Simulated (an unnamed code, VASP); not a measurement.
# Cross-check of CrRu35 between VASP and the unnamed code

One calculation is typed for both programs; each brings its own data sets and cutoff. How far apart do they land? The cell is taken from a series of runs on this material, whose earlier steps may have relaxed or scaled it; both programs get it as it stands.

Program: the unnamed code. Level of theory: plane waves, with VASP 6.6.1 beside it; single point at PBEsol. Results are calculated unless marked as measured.

## 1. Set-up

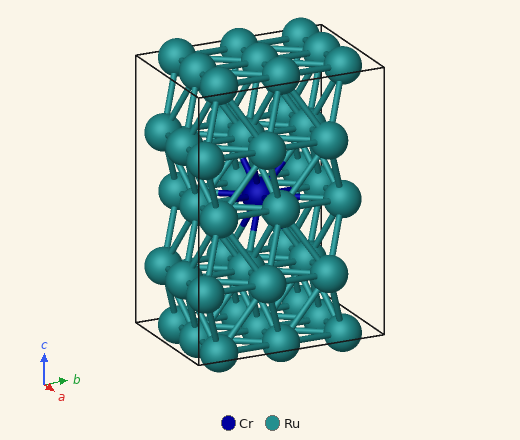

The starting structure, seen slightly off an axis (chromium blue, ruthenium teal). Some periodic images of atoms are drawn too.

The cell holds 36 atoms: 1 Cr and 35 Ru. Cell: a = 8.058 Å, b = 8.058 Å, c = 8.466 Å, α = 90.0°, β = 90.0°, γ = 120.0°. It derives from Ru. Nearest the centre at fractional (0.000, 0.000, 0.000): Cr1 at 0.00 Å, Ru19 at 2.60 Å, Ru36 at 2.60 Å, Ru35 at 2.60 Å, Ru20 at 2.60 Å, Ru23 at 2.60 Å, Ru24 at 2.60 Å, Ru17 at 2.67 Å.

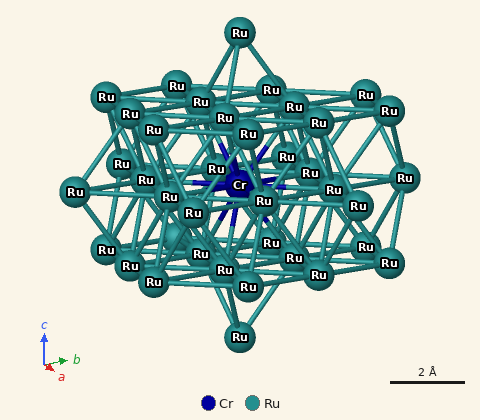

The atoms within 5 Å of the centre.

## 2. The unnamed code: single point, PBEsol

The unnamed code runs on its default PAW (the set named soft_2) files.

With cell and atoms fixed, the geometry can't cause a difference; cores, projectors, grids and the points listed under the comparison can.

File input.yaml:

```yaml
crystal:
  lattice:
    - [8.05787429, 0.0, 0.0]
    - [-4.02893714, 6.97832383, 0.0]
    - [0.0, 0.0, 8.46638504]
  atoms:
    - { symbol: Cr, position: [1.3e-07, 0.99999953, 2.2e-07], spin: 0.6 }
    - { symbol: Ru, position: [6.0e-08, 0.99999979, 0.49999988] }
    - { symbol: Ru, position: [0.99944315, 0.33158232, 1.0e-08] }
    - { symbol: Ru, position: [0.99948345, 0.33317518, 0.49999991] }
    - { symbol: Ru, position: [0.99944338, 0.66786112, 1.4e-07] }
    - { symbol: Ru, position: [0.99948327, 0.66630845, 0.49999991] }
    - { symbol: Ru, position: [0.33213888, 0.00055661, 3.0e-08] }
    - { symbol: Ru, position: [0.33369151, 0.00051655, 0.49999992] }
    - { symbol: Ru, position: [0.33213892, 0.33158202, 4.0e-08] }
    - { symbol: Ru, position: [0.33369175, 0.33317505, 0.49999999] }
    - { symbol: Ru, position: [0.33333326, 0.66666683, 5.0e-08] }
    - { symbol: Ru, position: [0.3333333, 0.66666682, 0.49999993] }
    - { symbol: Ru, position: [0.66841772, 0.00055679, 1.2e-07] }
    - { symbol: Ru, position: [0.66682479, 0.00051647, 0.49999983] }
    - { symbol: Ru, position: [0.66666653, 0.33333345, 7.0e-08] }
    - { symbol: Ru, position: [0.6666666, 0.33333356, 0.49999994] }
    - { symbol: Ru, position: [0.66841803, 0.66786118, 1.4e-07] }
    - { symbol: Ru, position: [0.66682509, 0.6663083, 0.49999985] }
    - { symbol: Ru, position: [0.10999991, 0.21999978, 0.24849399] }
    - { symbol: Ru, position: [0.10999996, 0.21999989, 0.75150585] }
    - { symbol: Ru, position: [0.11134604, 0.55567337, 0.24973676] }
    - { symbol: Ru, position: [0.111346, 0.55567335, 0.75026324] }
    - { symbol: Ru, position: [0.11000018, 0.88999982, 0.24849393], spin: 0.6 }
    - { symbol: Ru, position: [0.11000016, 0.88999977, 0.75150607], spin: 0.6 }
    - { symbol: Ru, position: [0.44410854, 0.22205398, 0.24981577] }
    - { symbol: Ru, position: [0.44410853, 0.22205406, 0.7501842] }
    - { symbol: Ru, position: [0.44432709, 0.55567307, 0.24973675] }
    - { symbol: Ru, position: [0.4443271, 0.5556731, 0.75026331] }
    - { symbol: Ru, position: [0.44432686, 0.88865413, 0.24973666] }
    - { symbol: Ru, position: [0.44432688, 0.88865413, 0.75026338] }
    - { symbol: Ru, position: [0.77794547, 0.22205424, 0.24981581] }
    - { symbol: Ru, position: [0.7779455, 0.2220542, 0.75018425] }
    - { symbol: Ru, position: [0.77794586, 0.55589147, 0.2498158] }
    - { symbol: Ru, position: [0.77794596, 0.55589155, 0.75018424] }
    - { symbol: Ru, position: [0.78000007, 0.89000008, 0.24849397] }
    - { symbol: Ru, position: [0.78000006, 0.89000004, 0.75150604], spin: 0.6 }
hamiltonian:
  xc: pbesol
  pseudopotentials: { kind: paw }
magnetization:
  spin_polarized: true
kpoints:
  mp_grid: { grid: [5, 5, 4] }
scf:
  occupations: { method: methfessel_paxton, width: 0.2 }
  n_extra_bands: 16
output:
  forces: true
  eigenvalues: true
  write_density: true
  write_potential: true
  elf: true
  volumetric_format: npy
```

The run is started by

```console
> dft run input.yaml --threads 8 --pin off --max-ram 18432MiB --backend cpu --events-out ev --progress --plain --runs-dir out
```

Numbers of over 12 decimals in the logs are rounded to 6 here.

Output:

```text
Warning: the band count 303 (scf.n_extra_bands) hosts the net moment |M| = 2.4000 μB (N_el = 574) but caps the reachable moment at 2·n_bands − N_el = 32.0000 μB, below the 346 bands that the automatic rule leaves for it — a moment growing past the seed, or the majority channel's smearing tail, pins there with fewer empty majority states than that count leaves; raise or omit scf.n_extra_bands unless the cap is intended
scf.n_extra_bands = 16 over 287 filled bands (N_el = 574.0): the run solves 303 bands
Engine: dft, aarch64-unknown-linux-gnu
Pseudopotentials: kind: paw
Pseudopotential: Cr, paw, valence charge 14, recommended cutoff 420 eV (normal), Cr.paw
Pseudopotential: Ru, paw, valence charge 16, recommended cutoff 420 eV (normal), Ru.paw
Functional definition: PBEsol
  exchange = pbesol_x
  correlation = pbesol_c
Crystal: 36 atoms, lattice volume = 476.069 Å³
Basis set: ecut = 420 eV, 9395 PW (Γ), exchange–correlation on 108×108×120 points (8 copies of the dense FFT grid, shifted against one another)
Bands: 303, of which v1, the nominal top of the filled ones, is band 287 counted from 1 (286 counted from 0)
Symmetry: 1 space group operations
Space group: P1 (ITA 1), of the structure as read, at distance tolerance 7.8e-5 Å
Magnetic group: BNS 1.1 (UNI 1), of the structure as read, at distance tolerance 7.8e-5 Å
k-points: 51 of 100 (time reversal used)
Non-local potential: Cr, projectors of the file, l = 0: 3, l = 1: 2, l = 2: 3, l = 3: 1
Non-local potential: Ru, projectors of the file, l = 0: 3, l = 1: 2, l = 2: 2, l = 3: 1
PAW form: soft (Blöchl's): semilocal exchange-correlation on the pseudo side does not see the compensation charge
PAW frozen core: Cr, regenerated for the run's functional, and the local potential with it (the file was generated under x = pbe(κ = 0.804, μ = 0.219515), c = pbe(β = 0.066725))
PAW frozen core: Ru, regenerated for the run's functional, and the local potential with it (the file was generated under x = pbe(κ = 0.804, μ = 0.219515), c = pbe(β = 0.066725))
PAW one-centre angular grid: Cr, 590 points (default); XC on 64 Gauss nodes
PAW one-centre angular grid: Ru, 590 points (default); XC on 64 Gauss nodes
Initial density: superposition of atomic densities (chi_scale 0.1, normalization cell, long waves kept (reshape's long-wave potential 0.10 eV rms))
Starting moments: Σ|m| = 2.4 μB on 4 of 36 sites
Initial wavefunctions: pseudopotential atomic-orbital guess
Functional: x = pbesol(κ = 0.804, μ = 0.123457), c = pbesol(β = 0.046)
SCF iter   1: F=—  HF=-206959.810559 eV  |F-HF|=—  |Δ(HF+E_count)|=         —  Δρ=7.17e-2 (↑7.17e-2 ↓7.08e-2)  dr2=1.32e2  dr2_m=4.28e-1  M=0.188 μB ∫|m|=0.656 μB  β_m=0.30  ethr=3.10e-3  ⟨swp⟩=5.0  Hψ=101535  notcnv=0
Mixer restart at iter 1: flushing history
preconditioner: auto → Kerker (q_TF=auto, 2.815 Å⁻¹)  [metal: Δε(μ)=0.000 eV  Ē_g=4.409 eV  σ=0.200 eV  W_gap=0.00  n_scr=198 (ndim 8)  ℏωp=28.8 eV  f_vac=0.000  D(μ)=24.66/eV (n_scr^D=212)]
spin=Collinear: Kerker preconditioning applied to the charge; magnetization (m = ρ↑ − ρ↓) channel mixes plain (no charge-response kernel on spin).
SCF iter   2: F=—  HF=-206940.824037 eV  |F-HF|=—  |Δ(HF+E_count)|=    1.90e1  Δρ=4.69e-2 (↑4.69e-2 ↓4.54e-2)  dr2=5.13e1  dr2_m=1.99e-1  M=0.157 μB ∫|m|=0.644 μB  β_m=0.55  ethr=3.10e-3  ⟨swp⟩=2.0  Hψ=55048  notcnv=0  defer=3
SCF iter   3: F=—  HF=-206924.344135 eV  |F-HF|=—  |Δ(HF+E_count)|=    1.65e1  Δρ=2.05e-2 (↑2.05e-2 ↓1.93e-2)  dr2=1.19e1  dr2_m=1.75e-2  M=0.073 μB ∫|m|=0.387 μB  β_m=0.54  ethr=3.10e-3  ⟨swp⟩=3.0  Hψ=98413  notcnv=0
SCF iter   4: F=—  HF=-206927.250155 eV  |F-HF|=—  |Δ(HF+E_count)|=    2.91e0  Δρ=9.52e-3 (↑8.63e-3 ↓9.52e-3)  dr2=1.94e0  dr2_m=9.60e-3  M=0.033 μB ∫|m|=0.312 μB  β_m=0.51  ethr=2.08e-3  ⟨swp⟩=2.4  Hψ=71618  notcnv=0
SCF iter   5: F=—  HF=-206927.075188 eV  |F-HF|=—  |Δ(HF+E_count)|=   1.75e-1  Δρ=4.87e-3 (↑4.87e-3 ↓4.56e-3)  dr2=3.37e-1  dr2_m=3.34e-3  M=0.028 μB ∫|m|=0.246 μB  β_m=0.62  ethr=3.38e-4  ⟨swp⟩=3.2  Hψ=59787  notcnv=0
SCF iter   6: F=—  HF=-206927.191914 eV  |F-HF|=—  |Δ(HF+E_count)|=   1.17e-1  Δρ=1.79e-3 (↑1.73e-3 ↓1.79e-3)  dr2=1.49e-1  dr2_m=7.70e-4  M=0.013 μB ∫|m|=0.139 μB  β_m=0.55  ethr=5.87e-5  ⟨swp⟩=2.0  Hψ=64166  notcnv=0
SCF iter   7: F=—  HF=-206927.183468 eV  |F-HF|=—  |Δ(HF+E_count)|=   8.45e-3  Δρ=1.10e-3 (↑7.80e-4 ↓1.10e-3)  dr2=3.40e-2  dr2_m=3.16e-4  M=0.009 μB ∫|m|=0.101 μB  β_m=0.57  ethr=2.59e-5  ⟨swp⟩=1.9  Hψ=33970  notcnv=0
SCF iter   8: F=—  HF=-206927.185993 eV  |F-HF|=—  |Δ(HF+E_count)|=   2.53e-3  Δρ=3.60e-4 (↑3.60e-4 ↓3.04e-4)  dr2=2.68e-3  dr2_m=1.55e-4  M=0.010 μB ∫|m|=0.078 μB  β_m=0.61  ethr=5.93e-6  ⟨swp⟩=2.0  Hψ=41209  notcnv=0
[...]
k-point 2 ↑: bands = [... 283 lower, 24.0026, 24.0103, 24.0104, 24.0253, 24.0253, 24.1305, 24.1305, 24.2257, ... 12 higher]
  k-point 50 ↓: bands = [... 283 lower, 23.6573, 23.6589, 23.6742, 23.7578, 23.7910, 23.8974, 24.0577, 24.1051, ... 12 higher]
```

Run time: 38 min. Hardware: 8 threads of Arm Neoverse N1, shared host; peak memory 13 GiB.

## 3. VASP: single point, PBEsol

The same cell, functional, mesh and smearing now go to VASP, with its own data sets and cutoff.

Lines of VASP's logs that name or quote its potential files are left out.

File INCAR:

```
SYSTEM = CrRu35
PREC = Accurate
ENCUT = 400
EDIFF = 1E-06
NELM = 100
ISMEAR = 1
SIGMA = 0.2
LREAL = Auto
ALGO = Fast
GGA = PS
NBANDS = 296
ISPIN = 2
MAGMOM = 0 -0 0 0 0 -0 -0 -0 0 0 -0 -0 0 -0 0 0 0 0 -0 -0 0 0 0 0 -0 -0 0 0 0 0 -0 -0 -0 -0 -0 0
LASPH = .TRUE.
LMAXMIX = 4
LORBIT = 11
LWAVE = .FALSE.
LCHARG = .FALSE.
NCORE = 8
ISIF = 2
```

File POSCAR:

```
CrRu35
1.0
    8.0578742900      0.0000000000      0.0000000000
   -4.0289371400      6.9783238300      0.0000000000
    0.0000000000      0.0000000000      8.4663850400
Cr Ru
1 35
Direct
    0.0000001300      0.9999995300      0.0000002200
    0.0000000600      0.9999997900      0.4999998800
    0.9994431500      0.3315823200      0.0000000100
    0.9994834500      0.3331751800      0.4999999100
    0.9994433800      0.6678611200      0.0000001400
    0.9994832700      0.6663084500      0.4999999100
    0.3321388800      0.0005566100      0.0000000300
    0.3336915100      0.0005165500      0.4999999200
    0.3321389200      0.3315820200      0.0000000400
    0.3336917500      0.3331750500      0.4999999900
    0.3333332600      0.6666668300      0.0000000500
    0.3333333000      0.6666668200      0.4999999300
    0.6684177200      0.0005567900      0.0000001200
    0.6668247900      0.0005164700      0.4999998300
    0.6666665300      0.3333334500      0.0000000700
    0.6666666000      0.3333335600      0.4999999400
    0.6684180300      0.6678611800      0.0000001400
    0.6668250900      0.6663083000      0.4999998500
    0.1099999100      0.2199997800      0.2484939900
    0.1099999600      0.2199998900      0.7515058500
    0.1113460400      0.5556733700      0.2497367600
    0.1113460000      0.5556733500      0.7502632400
    0.1100001800      0.8899998200      0.2484939300
    0.1100001600      0.8899997700      0.7515060700
    0.4441085400      0.2220539800      0.2498157700
    0.4441085300      0.2220540600      0.7501842000
    0.4443270900      0.5556730700      0.2497367500
    0.4443271000      0.5556731000      0.7502633100
    0.4443268600      0.8886541300      0.2497366600
    0.4443268800      0.8886541300      0.7502633800
    0.7779454700      0.2220542400      0.2498158100
    0.7779455000      0.2220542000      0.7501842500
    0.7779458600      0.5558914700      0.2498158000
    0.7779459600      0.5558915500      0.7501842400
    0.7800000700      0.8900000800      0.2484939700
    0.7800000600      0.8900000400      0.7515060400
```

File KPOINTS:

```
Automatic mesh
0
Gamma
5 5 4
0 0 0
```

Potentials, in the order of the species: Cr_pv and Ru_pv (PBE family, release 64).

The run is started by

```console
> mpirun -np 8 vasp_std
```

Output:

```text
[banner, memory and clock lines left out]
running    8 mpi-ranks, on    1 nodes
[...]
|                                                                             |
|           W    W    AA    RRRRR   N    N  II  N    N   GGGG   !!!           |
|           W    W   A  A   R    R  NN   N  II  NN   N  G    G  !!!           |
|           W    W  A    A  R    R  N N  N  II  N N  N  G       !!!           |
|           W WW W  AAAAAA  RRRRR   N  N N  II  N  N N  G  GGG   !            |
|           WW  WW  A    A  R   R   N   NN  II  N   NN  G    G                |
|           W    W  A    A  R    R  N    N  II  N    N   GGGG   !!!           |
|                                                                             |
|     For optimal performance we recommend to set                             |
|       NCORE = 2 up to number-of-cores-per-socket                            |
|     NCORE specifies how many cores store one orbital (NPAR=cpu/NCORE).      |
|     This setting can greatly improve the performance of VASP for DFT.       |
[...]
|                                                                             |
|     You enforced a specific xc type in the INCAR file but a different       |
|     [... a line on the potential file left out ...]
|     I HOPE YOU KNOW WHAT YOU ARE DOING!                                     |
|                                                                             |

 LDA part: xc-table for (Slater+PW92), standard interpolation
 POSCAR, INCAR and KPOINTS ok, starting setup
[...]
entering main loop
       N       E                     dE             d eps       ncg     rms          rms(c)
DAV:   1     0.614307454830E+04    0.61431E+04   -0.25572E+05 18256   0.158E+03
DAV:   2    -0.596965528386E+02   -0.62028E+04   -0.60178E+04 18160   0.552E+02
DAV:   3    -0.378426008401E+03   -0.31873E+03   -0.29632E+03 21912   0.118E+02
DAV:   4    -0.395346715609E+03   -0.16921E+02   -0.16269E+02 22008   0.214E+01
[...]
RMM:  23    -0.366296015553E+03    0.29322E-04   -0.84085E-05 21061   0.132E-02    0.187E-02
RMM:  24    -0.366296017517E+03   -0.19640E-05   -0.33798E-05 21921   0.697E-03    0.135E-02
RMM:  25    -0.366296017312E+03    0.20590E-06   -0.52088E-06 16766   0.314E-03
   1 F= -.36629602E+03 E0= -.36629344E+03  d E =-.774146E-02  mag=     0.0006
```

Hardware: 8 MPI ranks of AMD EPYC 7R43 (Zen 3), shared host.

From OUTCAR (step 3):

```text
  Total       -0.5316306     -0.5316306      3.3121416     -0.0000000      0.0000000      0.0000000
  in kB       -1.7891674     -1.7891674     11.1467908     -0.0000000      0.0000000      0.0000000
  external PRESSURE =       2.5228187 kB  Pullay stress =       0.0000000 kB

 POSITION                                       TOTAL-FORCE (eV/Angst)
 -----------------------------------------------------------------------------------
     -4.02893      6.97832      0.00000         0.000000     -0.000000      0.000000
     -4.02894      6.97832      4.23319         0.000000     -0.000000      0.000000
      6.71746      2.31389      0.00000         0.003259     -0.027998      0.000000
      6.71137      2.32500      4.23319         0.015126     -0.005659      0.000000
      5.36262      4.66055      0.00000        -0.022617      0.016822      0.000000
      5.36920      4.64972      4.23319         0.002662      0.015929      0.000000
      2.67409      0.00388      0.00000        -0.025877      0.011176      0.000000
      2.68676      0.00360      4.23319        -0.012464     -0.010270      0.000000
      1.34041      2.31389      0.00000        -0.003259     -0.027998      0.000000
      1.34650      2.32500      4.23319        -0.015126     -0.005659      0.000000
     -0.00000      4.65222      0.00000         0.000000     -0.000000      0.000000
     -0.00000      4.65222      4.23319         0.000000     -0.000000      0.000000
      5.38378      0.00389      0.00000         0.025877      0.011176      0.000000
      5.37111      0.00360      4.23319         0.012464     -0.010270      0.000000
[...]
-----------------------------------------------------------------------------------
    total drift:                                0.001249     -0.001435      0.000681

  FREE ENERGIE OF THE ION-ELECTRON SYSTEM (eV)
  ---------------------------------------------------
  free  energy   TOTEN  =      -366.2960173115 eV

  energy  without entropy=     -366.2882758496  energy(sigma->0) =     -366.29343682

 magnetization (x)
# of ion       s       p       d       tot
------------------------------------------
    1        0.000   0.000   0.001   0.001
    2        0.000   0.000   0.000   0.000
    3       -0.000   0.000  -0.000  -0.000
    4        0.000   0.000  -0.000  -0.000
    5       -0.000   0.000  -0.000  -0.000
    6        0.000   0.000  -0.000  -0.000
    7       -0.000   0.000  -0.000  -0.000
    8        0.000   0.000  -0.000  -0.000
    9       -0.000   0.000  -0.000  -0.000
   10        0.000   0.000  -0.000  -0.000
   11       -0.000   0.000  -0.000  -0.000
   12       -0.000   0.000   0.000   0.000
   13       -0.000   0.000  -0.000  -0.000
[...]
--------------------------------------------------
tot         -0.000   0.000   0.000   0.001

[... 1 further part left out ...]
```

The run ends at a pressure of 0.25 GPa, with forces up to 0.055 eV/Å.

## 4. Differences

Known differences besides the PAW data sets themselves: the data sets hold 574 valence electrons in the unnamed code (default PAW (the set named soft_2) files) and 502 in VASP; the cutoff is 420 eV in the unnamed code and 400 eV in VASP (PREC = Accurate, projectors in real space); the unnamed code makes its cores anew for this functional, VASP keeps those of its PBE data sets. Total energies have different zeros and are not compared.

At this near-relaxed geometry the largest component of a force difference is 4 meV/Å.

## 5. Summary of results

| Item | Value |
| --- | --- |
| r.m.s. force difference (single point, PBEsol) | 1.3 meV/Å |

**Reading.** The r.m.s. force difference is 1.3 meV/Å (single point, PBEsol), within the 12 meV/Å picked in this series as the mark of a large difference. How closely two codes agree says nothing of how well the functional describes the real material.

[Lines on the potential files, build, host, timing and source positions are cut from VASP's logs without a mark.]

[Logs are printed without paths, hosts, clocks, repeated set-up lines and the standing remarks that a program may print on its own settings, such as how far it seeks lower states.]

[Hosts, paths, dates, database ids (printed as entryN), source tags and the programs' standing remarks are cut or masked in the printed files.]
